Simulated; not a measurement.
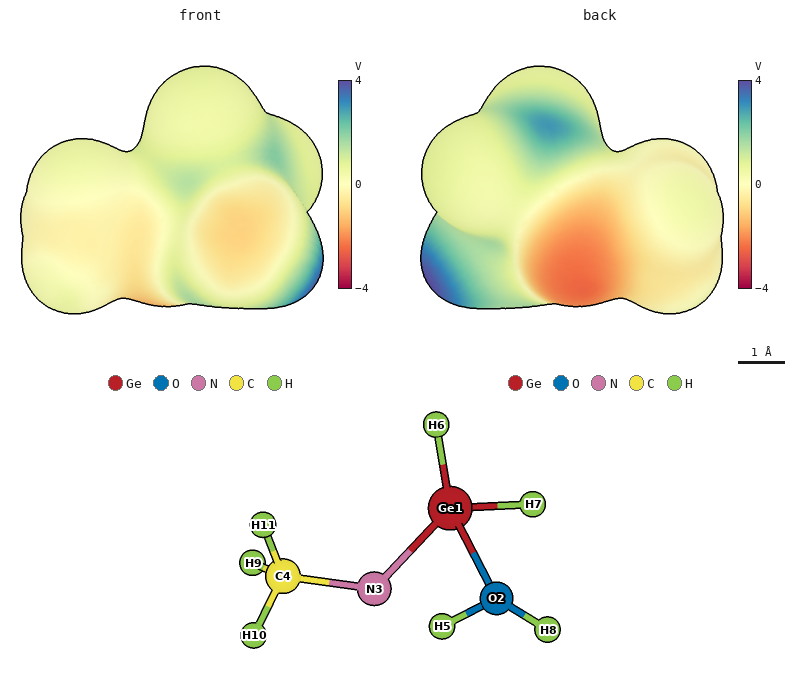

The picture shows: CH7GeNO. The molecular electrostatic potential painted on the density surface at 0.004 e/bohr³, seen from the front and from behind; red is negative and blue positive. The bare structure is drawn below in the same view.

A transition-state structure; geometry: PBE0-D4/def2-TZVP.

Level of theory: RKS PBE0-D4/def2-TZVPP.

| atom | x (Å) | y (Å) | z (Å) |
| --- | --- | --- | --- |
| Ge | 0.0455 | 1.1242 | 0.5208 |
| O | 1.9713 | 0.3861 | 0.2698 |
| N | -0.2788 | -0.1410 | -0.6355 |
| C | -1.2497 | -1.1913 | -0.4377 |
| H | 1.3618 | -0.1928 | -0.3623 |
| H | -0.2602 | 1.0581 | 2.0360 |
| H | 0.3874 | 2.5584 | 0.0742 |
| H | 2.5894 | 0.9168 | -0.2480 |
| H | -2.2229 | -0.9495 | -0.8860 |
| H | -0.9017 | -2.0997 | -0.9427 |
| H | -1.4420 | -1.4692 | 0.6112 |

### Describe the electrostatic potential map.

The most negative region (about −2.4 V) lies over N3, the most positive (about +3.9 V) over H8. N3 is a likely acceptor of a hydrogen bond.

Run time: a run of the PBE0-D4/def2-TZVPP calculation behind this (11 atoms in its input) took 1.9 s (wall time) on 8 threads of Arm Neoverse V1. Launch command: `dft run in.yaml --threads 8 --pin off --events-out ev --progress --plain --max-ram 19148MiB`. The host was shared, and the program was a development build.
